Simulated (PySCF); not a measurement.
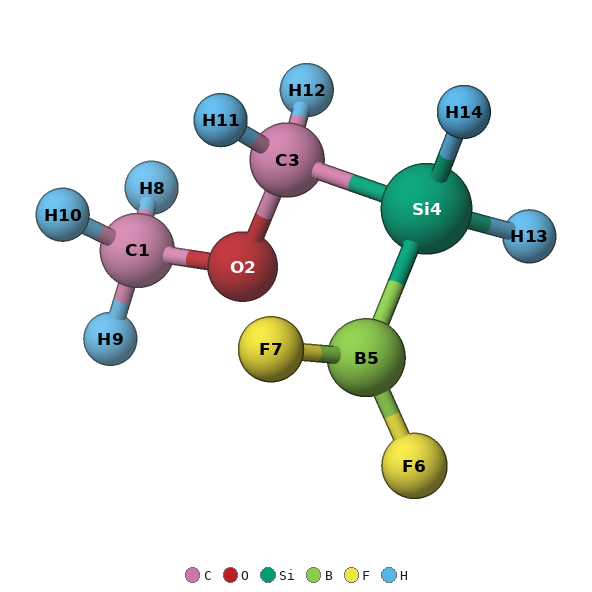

The geometry was computed by an optimisation with PBE0-D3(BJ)/def2-SVP. No frequency run is at hand to confirm it as a minimum. Properties computed with B3LYP/pcJ-1 indirect spin-spin coupling, non-relativistic, gas phase (PySCF 2.14.0). Isotopes: 11B, 13C, 19F, 1H, 17O, 29Si.

Give the spin–spin coupling constants of these pairs, with the number of bonds between them: C3/Si4, Si4/H12, B5/H14, C1/Si4, F6/H13.

```json
{"pair": "C3, Si4", "bonds apart": "1", "J (Hz)": "−60.0"}
{"pair": "Si4, H12", "bonds apart": "2", "J (Hz)": "3.3"}
{"pair": "B5, H14", "bonds apart": "2", "J (Hz)": "7.2"}
{"pair": "C1, Si4", "bonds apart": "3", "J (Hz)": "−10.7"}
{"pair": "F6, H13", "bonds apart": "3", "J (Hz)": "−5.9"}
```

Density functionals are unreliable for couplings to fluorine, so those rows may be far off.

The B3LYP/pcJ-1 indirect spin-spin coupling run behind this (14 atoms in its input) took 2.1 min of wall time on one thread of Arm Neoverse N1, with a peak memory of 1.1 GiB. The host was shared, so the time is rough.
